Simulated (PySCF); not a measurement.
**Run report: C6H7P, NMR shielding calculation**

- system: C6H7P, SMILES Cc1ccccp1
- method: GIAO BHandHLYP/Sadlej pVTZ NMR shielding, non-relativistic, gas phase (PySCF 2.14.0)

The geometry comes from this level: GFN2-xTB. It belongs to a series of runs on one base structure; here: BHandHLYP/Sadlej pVTZ. Figures and captions count atoms from 1; the log counts them from 0 in places.

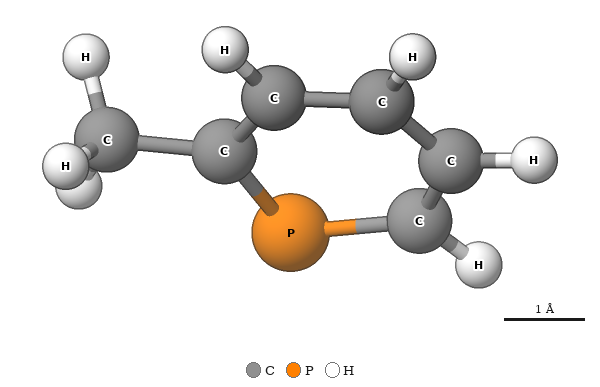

Figure 1. The structure (ball-and-stick view, seen at a tilt).

### Input file
```
{"job": {"kind": "nmr", "xc": "BHandHLYP", "basis": "Sadlej pVTZ", "pop": true}, "charge": 0, "multiplicity": 1}
C      2.301122    -0.299008     0.221758
C      0.802630    -0.250783     0.122975
C      0.197519     0.920857    -0.295448
C     -1.169861     1.095441    -0.425538
C     -2.081158     0.090204    -0.143122
C     -1.706694    -1.163679     0.288301
P     -0.078329    -1.696157     0.550083
H      2.754872    -0.093836    -0.747778
H      2.661342     0.453761     0.922894
H      2.635535    -1.277237     0.561218
H      0.842103     1.758290    -0.536699
H     -1.541225     2.053926    -0.760287
H     -3.135716     0.301377    -0.267441
H     -2.482818    -1.893629     0.486921
```

The first line tells a small driver script what to run in PySCF; the rest is the geometry in Å.

Hardware: 1 CPU thread, shared host.

Launched with:
```bash
OMP_NUM_THREADS=1 python <driver script> task.json out
```

### Output
```
coarse grid: 12480 points
cycle   1  E = -574.0438624264  dE =  1.333e+00  |g| = 2.813e-01  |ddm| = 8.421e+01
cycle   2  E = -574.0643808987  dE = -2.052e-02  |g| = 1.529e-01  |ddm| = 5.472e+00
cycle   3  E = -574.0698827632  dE = -5.502e-03  |g| = 6.246e-02  |ddm| = 3.609e+00
cycle   4  E = -574.0709021703  dE = -1.019e-03  |g| = 2.163e-02  |ddm| = 8.474e-01
cycle   5  E = -574.0710478180  dE = -1.456e-04  |g| = 3.644e-03  |ddm| = 2.442e-01
cycle   6  E = -574.0710504639  dE = -2.646e-06  |g| = 2.270e-03  |ddm| = 7.276e-02
final grid: 116784 points
cycle   7  E = -574.0827128627  dE = -1.137e-05  |g| = 4.076e-03  |ddm| = 1.868e+00
cycle   8  E = -574.0827094925  dE =  3.370e-06  |g| = 5.382e-03  |ddm| = 1.802e-01
cycle   9  E = -574.0827176688  dE = -8.176e-06  |g| = 5.510e-04  |ddm| = 6.461e-02
cycle  10  E = -574.0827177498  dE = -8.099e-08  |g| = 1.381e-04  |ddm| = 7.833e-03
cycle  11  E = -574.0827177553  dE = -5.458e-09  |g| = 5.637e-05  |ddm| = 2.622e-03
cycle  12  E = -574.0827177561  dE = -8.448e-10  |g| = 8.887e-06  |ddm| = 9.956e-04
```

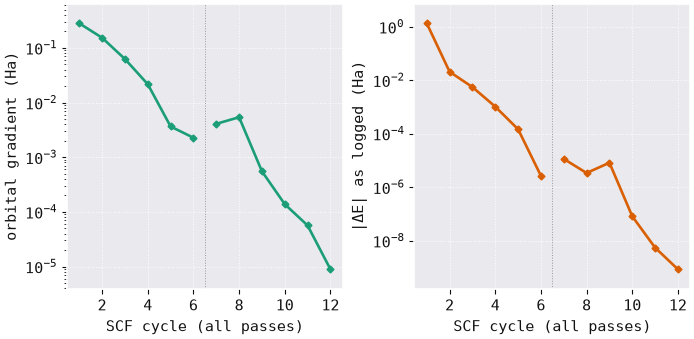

Figure 2. Convergence of the self-consistent field: orbital gradient and size of the energy change against the SCF cycle. The dotted line marks the change from a coarse to the final integration grid. The first 6 cycles use a coarse grid, the final grid takes over at cycle 7, and the field converges after 12 cycles in all.

```
converged SCF energy = -574.0827177561

GIAO shielding tensors (ppm)
atom      isotropic    diamagn.    paramagn.     s11        s22        s33       span
  0 C      173.644     161.896      11.747    153.323    160.946    206.662     53.339
  1 C       10.953     197.166    -186.213   -164.041      3.084    193.817    357.858
  2 C       56.104     301.520    -245.416    -54.907     52.251    170.968    225.875
  3 C       62.266     205.549    -143.283    -42.100     48.241    180.658    222.758
  4 C       62.227     205.758    -143.531    -50.269     50.177    186.773    237.042
  5 C       27.792     174.281    -146.489   -144.499     41.179    186.697    331.195
  6 P      112.943    1006.304    -893.361   -113.489    -34.066    486.384    599.873
  7 H       29.378      16.672      12.706     25.213     27.956     34.966      9.753
  8 H       29.382      16.695      12.686     25.218     27.954     34.973      9.755
  9 H       29.265      17.426      11.839     24.136     30.300     33.360      9.223
 10 H       23.686      42.798     -19.112     19.520     22.470     29.068      9.548
 11 H       23.967       5.258      18.709     19.855     24.210     27.836      7.981
 12 H       23.728      31.053      -7.325     19.563     24.007     27.614      8.051
 13 H       22.689      27.919      -5.229     19.528     20.314     28.227      8.699
```

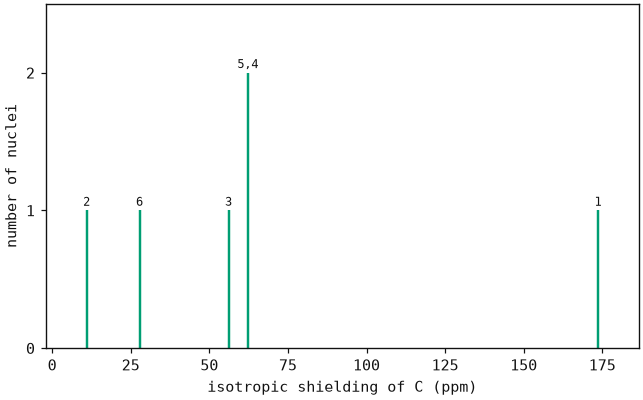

Figure 3. Isotropic shieldings of the carbon nuclei in this fixed geometry, labelled by atom number; shielding grows to the right, so chemical shift grows to the left. The least shielded is C2 (11.0 ppm), the most shielded C1 (173.6 ppm).

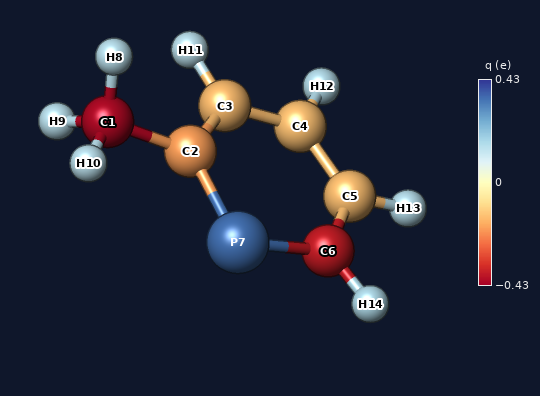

Figure 4. IAO charges, as the colour of each atom (ball-and-stick view, seen at a tilt; atoms are numbered from 1 in the order of the input). By element: C −0.41 to −0.13, P +0.35 and H +0.14 to +0.16 e.

### Results in brief

```json
{"quantity": "outcome", "value": "converged"}
{"quantity": "total energy", "value": "−574.082718 hartree"}
{"quantity": "HOMO", "value": "−7.64 eV"}
{"quantity": "LUMO", "value": "−0.51 eV"}
{"quantity": "dipole moment", "value": "1.62 D"}
{"quantity": "isotropic shielding, C", "value": "11.0 to 173.6 ppm"}
{"quantity": "isotropic shielding, P", "value": "112.9 ppm"}
{"quantity": "isotropic shielding, H", "value": "22.7 to 29.4 ppm"}
{"quantity": "wall time", "value": "1.8 min"}
{"quantity": "peak memory", "value": "0.97 GiB"}
```

Settings noted for this run: BHandHLYP/Sadlej pVTZ.

Hardware used: one thread of Intel Xeon at 2.5 GHz. The machine was shared with other jobs.
